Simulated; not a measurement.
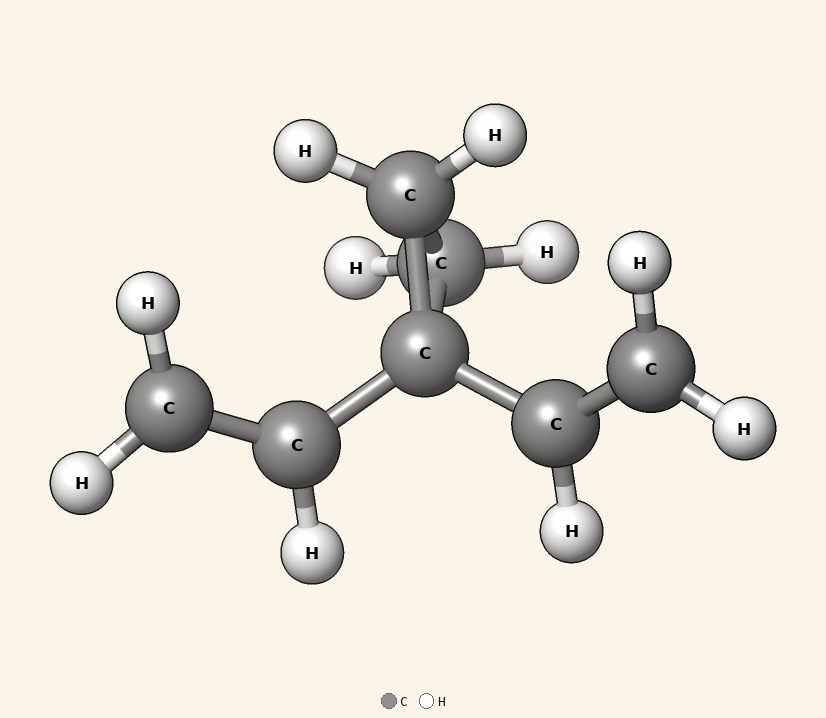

The picture shows the input geometry.

Input file:

```yaml
crystal:
  periodic: [false, false, false]
  atoms:
    - {symbol: C, position_ang: [-1.202960, -0.245607, -2.137220]}
    - {symbol: C, position_ang: [-1.117512, -0.562370, -0.853239]}
    - {symbol: C, position_ang: [-0.158284, -0.010571, 0.135551]}
    - {symbol: C, position_ang: [0.482896, -1.050675, 0.977795]}
    - {symbol: C, position_ang: [1.772196, -1.153416, 1.266584]}
    - {symbol: C, position_ang: [-0.573477, 1.270289, 0.840043]}
    - {symbol: C, position_ang: [0.552893, 1.272298, -0.143923]}
    - {symbol: H, position_ang: [-0.529039, 0.465898, -2.601457]}
    - {symbol: H, position_ang: [-1.955444, -0.694941, -2.774158]}
    - {symbol: H, position_ang: [-1.808172, -1.300917, -0.447810]}
    - {symbol: H, position_ang: [-0.206556, -1.789543, 1.384693]}
    - {symbol: H, position_ang: [2.508049, -0.461040, 0.872798]}
    - {symbol: H, position_ang: [2.138867, -1.944338, 1.909875]}
    - {symbol: H, position_ang: [-0.331498, 1.352862, 1.892545]}
    - {symbol: H, position_ang: [-1.514604, 1.713858, 0.538951]}
    - {symbol: H, position_ang: [0.385287, 1.747912, -1.100989]}
    - {symbol: H, position_ang: [1.557369, 1.390290, 0.239979]}
basis:
  gaussian: {orbitals: "6-31G*"}
hamiltonian: {xc: {name: BLYP}}
md: {timestep: 1 fs, n_steps: 50, ensemble: nvt_langevin, temperature: 1000, initial_velocities: maxwell_boltzmann, friction: 0.01, seed: 300}
```

It was started with:

```sh
dft run in.yaml --threads 2 --pin off --events-out ev --progress --plain --max-ram 22528MiB --backend cpu
```

What the program printed (its end):

```
mean field -7414.42700671 eV, -272.4751668173 hartree, gradient 2.6e-5 eV, S^2 0.000000; 1 other end points of the search recorded, 0 dependent functions left out
the calculation of the forces begins
reference -7414.42733440 eV, -272.4751788600 hartree; 26, 26 occupied and 99, 99 virtual orbitals, 1593 factors
md step    50: t =    50.00 fs  T =   778.8 K  F+E_penalty+E_count = -7414.42700671 eV  E_kin = 1.711262 eV  (53 SCF iters)
Total energy: -7414.42733440 eV, -272.4751788600 hartree
Atom 0 at    -1.251448    -0.120293    -2.193368 Å, force    -1.977867    -0.151929     0.455585 eV/Å
Atom 1 at    -1.245791    -0.439124    -0.884130 Å, force    -0.049435    -0.918326    -1.027061 eV/Å
Atom 2 at    -0.078796     0.013275    -0.028981 Å, force    -0.077892    -1.075214    -0.489198 eV/Å
Atom 3 at     0.415273    -1.013179     0.890515 Å, force    -1.460699    -1.206572    -0.837677 eV/Å
Atom 4 at     1.595564    -1.267044     1.430703 Å, force    -1.365454    -2.055921     2.285577 eV/Å
Atom 5 at    -0.551751     1.238065     0.604107 Å, force    -0.551302     3.022938    -0.459404 eV/Å
Atom 6 at     0.689284     1.347731    -0.286217 Å, force     0.882648     0.705729    -0.907068 eV/Å
Atom 7 at    -0.378340     0.369492    -2.602557 Å, force    -0.011340     0.203451    -0.592188 eV/Å
Atom 8 at    -2.255338    -0.156754    -2.701087 Å, force     1.197922    -0.172486    -0.278781 eV/Å
Atom 9 at    -2.149250    -1.022968    -0.425424 Å, force     1.632424     1.170940    -0.333807 eV/Å
Atom 10 at    -0.411394    -1.780131     1.040098 Å, force     0.853492     0.646399     0.292504 eV/Å
Atom 11 at     2.471153    -0.703269     1.468965 Å, force     1.567660     1.195337    -0.376467 eV/Å
Atom 12 at     1.478051    -2.060354     2.218553 Å, force     0.872200     0.292363    -0.654784 eV/Å
Atom 13 at    -0.531955     1.375385     1.662201 Å, force     0.336356     0.213888     0.982867 eV/Å
Atom 14 at    -1.431515     1.673388     0.107382 Å, force    -0.061516     0.002359     0.453230 eV/Å
Atom 15 at     0.687660     1.884906    -1.322071 Å, force    -0.566731    -0.983064     1.712416 eV/Å
Atom 16 at     1.703971     1.576774     0.182474 Å, force    -1.220466    -0.889890    -0.225745 eV/Å
Dipole moment:    -0.080753     0.159379     0.106256 e Å
```

The calculation finished and met its thresholds.

The calculation behind this (17 atoms in its input) took 1.8 min of wall time on 2 threads of AMD EPYC 7R13. The host was shared, so the time is rough. The program was a development build.
